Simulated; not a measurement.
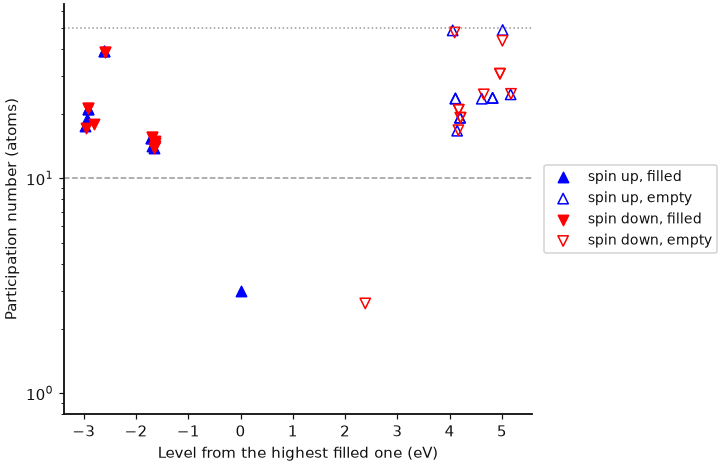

Levels near the gap of a 50-atom cell against the number of atoms over which each spreads (dotted: all atoms; dashed: a fifth of them). Host BN with Si on a site of B.

System: B24SiN25 (slab), 50 atoms in the cell; a = 12.52 Å, b = 12.52 Å, c = 15.00 Å, α = 90.00°, β = 90.00°, γ = 120.00°.

DFT, r2SCAN, PAW, plane waves, one k point, Γ.

Q: Which of these levels are localised (under the dashed line)?

A: 2 of the 48 levels shown spread over less than a fifth of the cell: 0.00 eV (spin up, filled, over about 3 atoms, mostly Si) and 2.39 eV (spin down, empty, over about 3 atoms, mostly Si).

Q: What is the spin state?

A: The cell's moment is 1.0 μB.

Q: How far apart are the highest filled and the lowest empty level?

A: The lowest empty level lies 2.39 eV above the highest filled one.

One k point in a finite cell, so levels carry errors of tenths of an eV.

Cost: the r2SCAN single point behind this (50 atoms in its input) needed 38 s of wall time on one NVIDIA H100 GPU, with 2 threads of AMD EPYC 7R13. The host was shared, and the program was a development build.
